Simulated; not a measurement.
# Semiconductor nanowires of 26 atoms a period along [111], material by material

Wires of one size are cut from different diamond and zincblende crystals. How do their gaps compare?

How it was computed: unnamed code, plane waves with PAW datasets (set soft 1), Fermi-Dirac smearing of 0.05 eV. Wires are cut about an axis along [111], dangling bonds closed with hydrogen, and relaxed under PBE with 6.8 Å of vacuum; other levels run at the PBE atoms. d = 2√(nΩ/πc) with Ω = a³/8.

Results:

```
material  a (Å)  d (Å)  hydrogen atoms  gap PBE (eV)  r2SCAN  electron mass (mₑ)
     GaP   5.51    8.5              30          3.06    3.40                1.11
    AlAs   5.73    8.9              30          3.14       -                1.37
    GaAs   5.75    8.9              30          2.64    3.03                0.68
      Ge   5.76    8.9              30          2.43    2.78                0.62
    InAs   6.19    9.6              30          2.11    2.50                0.46
    GaSb   6.21    9.6              30          2.08    2.39                0.53
    InSb   6.63   10.2              30          1.86    2.20                0.41
      Sn   6.65   10.3              30          1.55    1.85                0.27
```

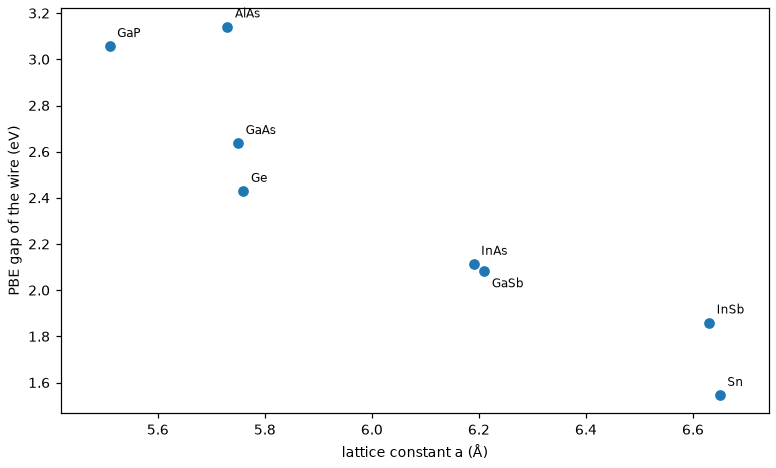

PBE gap against the lattice constant of the parent crystal.

What this shows: The PBE gap runs from 1.55 eV (Sn) to 3.14 eV (AlAs); over these 8 materials gap and lattice constant correlate by −0.93.

**Limits.** Wires this thin are far from the bulk. Spin-orbit coupling is left out; wires with gaps under 0.35 eV are not listed. Masses are read at the lowest conduction point, which may lie off Γ or on a nearly flat band. On hydrogen-closed diamond the lowest empty states may lie outside the wire. Plain hydrogen on a compound's surface is a simple closure: it may leave surface states that shrink the gap. Kohn-Sham gaps, no excitons. Runs on some systems are kept out of this data set and are not in the table, so it may lack members of the series.

Wall times in the study that this comes from, which may hold more runs than are used here (56 atoms), on shared hosts:

| run | level | formula | k-mesh | cutoff | hardware | runs | wall time |
| --- | --- | --- | --- | --- | --- | --- | --- |
| cell relaxation | PBE | various | 1×1×7 to 1×1×9 | 420 eV | 4 threads of Arm Neoverse V1 | 5 | 12 to 27 min each |
| SCF, bands and DOS | PBE | various | 1×1×7 to 1×1×9 | 420 eV | 4 threads of Arm Neoverse V1 | 5 | 21 to 71 min each |
| SCF and bands | r2SCAN | various | 1×1×6 to 1×1×7 | 500 eV | 4 threads of Arm Neoverse V1 | 5 | 35 min to 1.8 h each |
| cell relaxation | PBE | Al13As13H30; Ga13Sb13H30 | 1×1×8 to 1×1×9 | 420 eV | 8 threads of Arm Neoverse V2 | 2 | 6.6 to 8.3 min each |
| SCF, bands and DOS | PBE | Al13As13H30; Ga13Sb13H30 | 1×1×8 to 1×1×9 | 420 eV | 8 threads of Arm Neoverse V2 | 2 | 16 to 27 min each |
| cell relaxation | PBE | In13As13H30 | 1×1×8 | 420 eV | 4 threads of Arm Neoverse V2 | 1 | 17 min |
| SCF, bands and DOS | PBE | In13As13H30 | 1×1×8 | 420 eV | 4 threads of Arm Neoverse V2 | 1 | 50 min |
| SCF and bands | r2SCAN | In13As13H30 | 1×1×6 | 500 eV | 4 threads of Arm Neoverse V2 | 1 | 67 min |
| SCF and bands | r2SCAN | Ga13Sb13H30 | 1×1×6 | 500 eV | 8 threads of Arm Neoverse V2 | 1 | 41 min |

[Logs are printed without paths, hosts, clocks, repeated set-up lines and the standing remarks that a program may print on its own settings, such as how far it seeks lower states.]
